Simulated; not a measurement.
armchair SiC nanoribbon (N = 3, H edges): electronic bands.

Level of theory: DFT PBEsol, plane waves, PAW; bands of a perfect wire at the PBE geometry. Run with cutoff 420 eV, 1×1×12 k-mesh, smearing width 0.05 eV.

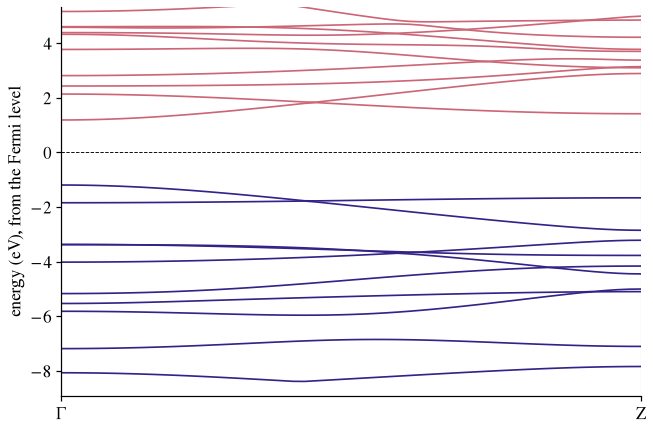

Electronic bands along the path; lines of filled and empty bands in two colours.

Describe the result.

The 28 valence electrons fill 14 bands exactly, which allows a gap. On this path the gap is direct, 2.38 eV, with the valence top at Γ and the conduction bottom at Γ.

The electronic bands at the labelled points (eV, zero at the Fermi level):

```
point  band 11  band 12  band 13  band 14  band 15  band 16  band 17  band 18
    Γ    -3.37    -3.37    -1.84    -1.19     1.19     2.14     2.43     2.82
    Z    -3.77    -3.21    -2.85    -1.66     1.42     2.89     3.10     3.14
```

Measured cost: 9.8 s on 4 threads of Arm Neoverse V1, shared host (SCF and bands, PBEsol, Si3H4C3, 10 atoms, k-mesh 1×1×12, cutoff 420 eV).

[Logs are printed without paths, hosts, clocks, repeated set-up lines and the standing remarks that a program may print on its own settings, such as how far it seeks lower states.]

[Hosts, paths, dates, database ids (printed as entryN), source tags and the programs' standing remarks are cut or masked in the printed files.]
